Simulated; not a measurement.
# The band structure of WSe₂

WSe₂, hexagonal, space group P6₃/mmc (No. 194), with a = 3.231 Å and c = 12.414 Å. The plot shows bands taken from a PBEsol calculation by the program (a plane-wave cutoff of 420 eV and 12 × 12 × 2 k-points). Dots are the computed points. Zero is the top of the valence band.

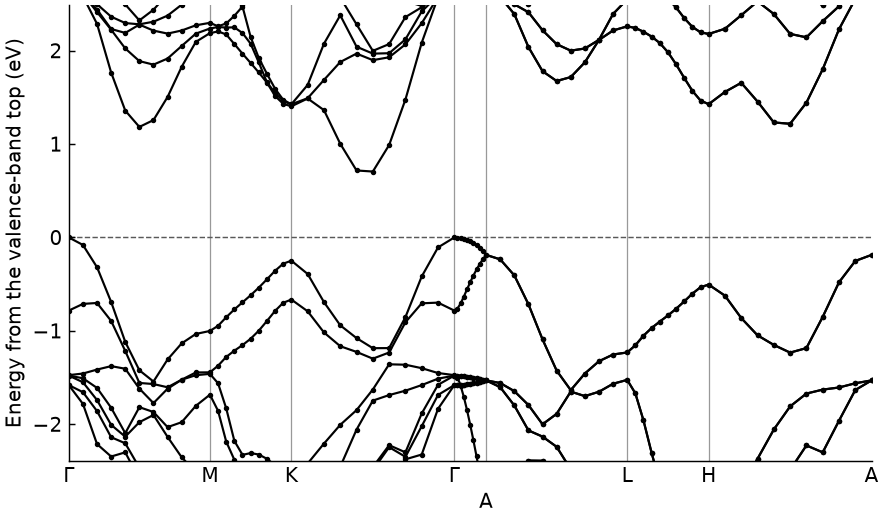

Along this path the valence-band top lies at Γ and the conduction-band bottom between Γ and K (about 50 % of the way from Γ). That makes an indirect gap of 0.71 eV. Vertical transitions start at 1.65 eV, at K. The run leaves out spin–orbit coupling, which for W splits and shifts bands noticeably.

Run time: 16 s on 1 × NVIDIA H100 80GB HBM3 (shared by up to 6 runs) with 3 threads of AMD EPYC 7R13 (Zen 3), shared host (SCF and bands, PBEsol, WSe2, 6 atoms, k-mesh 12×12×2, cutoff 420 eV).
